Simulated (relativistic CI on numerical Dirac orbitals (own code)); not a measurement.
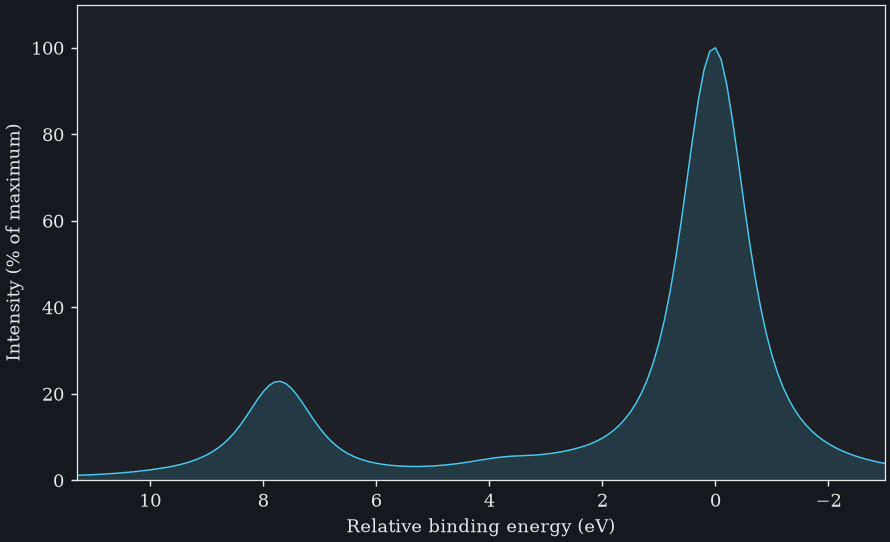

1s photoemission of nominal Ti³⁺ (d¹) with U_dd = 5.8, U_pd = 7, 10Dq = 0.7 (ligand 0.7), V(eg) = 2.2, V(t2g) = −1.11 eV, final-state hopping scaled by 0.8. Charge-transfer multiplet model of a cubic metal–ligand cluster, up to 2 ligand holes (L), atomic integrals computed for Dirac–Coulomb–Breit ions and scaled by 0.8, 20 K, Voigt broadening (Lorentzian 1.1 eV, Gaussian 0.6 eV). Energies are counted from the highest peak in the lower part of the range.

### Estimate the charge-transfer energy Δ and the make-up of the ground state.

Δ = 5.8 eV, close to U_dd. The ground state is 65 % d¹, 32 % d²L and 3 % d³L², with 1.39 d electrons and S = 0.50. The main maxima lie at 0.0 eV (100) and 7.7 eV (23), heights in % of the largest.
